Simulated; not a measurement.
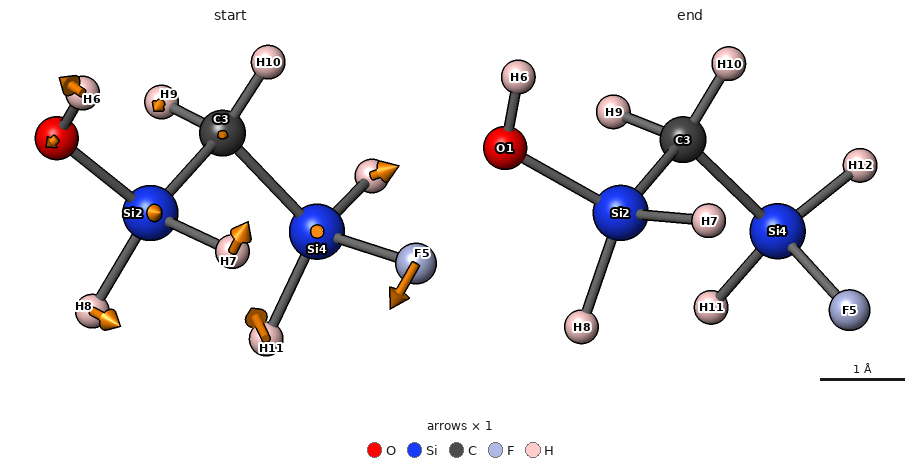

The structure of CH7FOSi2 (coarse preliminary run) before (left) and after (right) a relaxation, at one scale. The orange arrows give the displacements, at their true length.

A ball-and-stick model, seen from a free direction.

The start comes from a force field.

Computed with an electronic-structure code, RKS PBE-D4/def2-SVP.

Input file:
```yaml
crystal:
  periodic: [false, false, false]
  atoms:
    - {symbol: O, position_ang: [-1.506700, 1.987700, 1.039400]}
    - {symbol: Si, position_ang: [-0.409400, 1.178600, 0.083700]}
    - {symbol: C, position_ang: [-0.167300, -0.608100, 0.565800]}
    - {symbol: Si, position_ang: [1.083200, -1.260700, -0.578400]}
    - {symbol: F, position_ang: [0.457100, -1.334600, -2.069700]}
    - {symbol: H, position_ang: [-2.406700, 1.891800, 0.838000]}
    - {symbol: H, position_ang: [-0.934200, 1.264500, -1.293300]}
    - {symbol: H, position_ang: [0.859600, 1.919000, 0.146000]}
    - {symbol: H, position_ang: [0.160100, -0.654300, 1.580400]}
    - {symbol: H, position_ang: [-1.089600, -1.174000, 0.489900]}
    - {symbol: H, position_ang: [2.362600, -0.487600, -0.672400]}
    - {symbol: H, position_ang: [1.409400, -2.667300, -0.190000]}
basis:
  gaussian: {orbitals: def2-SVP}
hamiltonian: {xc: pbe, dispersion: d4}
relax: {f_tol: 0.03, max_steps: 200}
```

Launched with:
```bash
dft run in.yaml --threads 4 --pin off --events-out ev --progress --plain --max-ram 10444MiB
```

Q: Summarise the run.

A: The energy falls by 7.19 kcal/mol in 16 geometry steps. The largest force component goes from 2.4 to 0.009 eV/Å. The largest move after the best rigid fit is that of H11, 0.71 Å. By element the largest moves are H 0.71 Å, F 0.66 Å, Si 0.25 Å, O 0.19 Å, C 0.10 Å. Among the contacts that change: C3–Si4 1.816 → 1.875 Å, C3–H9 1.067 → 1.113 Å, O1–H6 0.927 → 0.973 Å, Si2–H7 1.476 → 1.506 Å. Among the angles between lasting bonds that change: Si2–C3–Si4 105.7° → 113.4°, C3–Si4–H11 116.2° → 110.8°, O1–Si2–H7 105.8° → 111.2°. Among other motions, groups turn about C3–Si4 by about 30°. Cost: 22 s on 4 threads of Arm Neoverse V1, on a shared host.
